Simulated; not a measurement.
Pd: single-point calculation

- system: Pd (slab, 5 atoms in the cell)
- method: DFT, PBEsol, plane waves, PAW

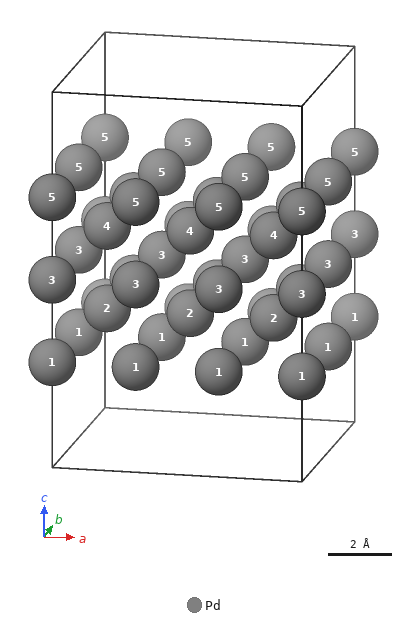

**Figure 1.** The input geometry (spheres-only view of the 3 × 2 repeat of the cell, with the vacuum cut short, seen slightly off an axis; atoms are numbered from 1 in the order of the input). An atom can appear more than once, as a periodic image.

Input
```yaml
crystal:
  lattice:
    - [2.7410560016, 0.0, 0.0]
    - [0.0, 3.8764385727, 0.0]
    - [0.0, 0.0, 21.4821]
  atoms:
    - { symbol: Pd, position: [0.0, 0.0, 0.3724027912] }
    - { symbol: Pd, position: [0.5, 0.5, 0.4362013954] }
    - { symbol: Pd, position: [0.0, 0.0, 0.5] }
    - { symbol: Pd, position: [0.5, 0.5, 0.5637986046] }
    - { symbol: Pd, position: [0.0, 0.0, 0.6275972088] }
kpoints:
  mp_grid: { grid: [13, 10, 1] }
scf:
  occupations: { method: fermi_dirac, width: 0.05 }
  mixing: { algorithm: anderson, beta: 1.5, ndim: 1, preconditioner: none }
  max_iter: 75
hamiltonian:
  xc: pbesol
  pseudopotentials: { kind: paw }
output:
  forces: true
  stress: true
  eigenvalues: true
  populations: true
efield:
  axis: 3
  amplitude: 0
  dipole_correction: true
```

Hardware: 2 threads of Intel Xeon (Sapphire Rapids), 64 GiB of memory available, shared host.

Launch command:
```bash
dft run input.yaml --threads 2 --pin off --max-ram 4096MiB --backend cpu --events-out ev --progress --plain --runs-dir out
```

What the program printed
```
Error: invalid value for `scf.mixing.beta`: must be finite and in (0, 1]; got 1.5
```

What the run reported

- outcome: refused by the program

What went wrong

A setting was made wrong on purpose: mixing far too strong (`scf.mixing`). Undamped mixing lets the charge slosh. The program refused the input: “invalid value for `scf.mixing.beta`: must be finite and in (0, 1]; got 1.5”

The run behind this (5 atoms in its input) lasted 0.03 s of wall time on 2 threads of Intel Xeon Platinum 8488C (Sapphire Rapids). The machine was shared with other jobs. The program was a development build.
